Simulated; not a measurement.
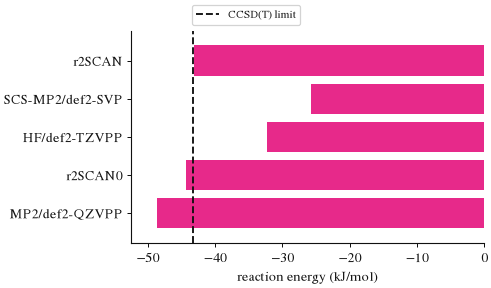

Electronic reaction energy of CH₃F₂OSb (C[O][Sb]([F])[F]) + CH₄GeOS (C[O][Ge][SH]) [singlet] → C₂H₆GeOS (C[O][Ge][S]C) [singlet] + SbHOF₂ ([OH][Sb]([F])[F]) (SMILES in brackets) at several levels (functionals in def2-TZVPP unless a basis is named), isolated molecules at PBE0-D4 triple-zeta geometries, minima by their frequencies, no zero-point or thermal terms. The line is frozen-core CCSD(T) at the basis limit (MP2 extrapolated from triple and quadruple zeta, plus CCSD(T) less MP2 in a smaller set). The distance of SCS-MP2/def2-SVP and MP2/def2-QZVPP to the limit includes basis error. Core potentials past Kr.

Which level comes closest to the line (CCSD(T) limit), and which misses most?

Closest r2SCAN (−43.1 kJ/mol), against −43.3 kJ/mol; farthest SCS-MP2/def2-SVP (−25.8 kJ/mol).

Give the values.

| level | kJ/mol | less CCSD(T) limit |
| --- | --- | --- |
| r2SCAN | −43.1 | 0.2 |
| SCS-MP2/def2-SVP | −25.8 | 17.5 |
| HF/def2-TZVPP | −32.2 | 11.1 |
| r2SCAN0 | −44.3 | −1.0 |
| MP2/def2-QZVPP | −48.6 | −5.3 |
| CCSD(T) limit | −43.3 | 0.0 |

Known limits of this run: no scalar relativity up to krypton; outer-core shells are correlated without core-valence functions, which makes the correlated values less sure; spin-orbit coupling is left out, and with Sb it can shift these values; one conformer of each flexible molecule.
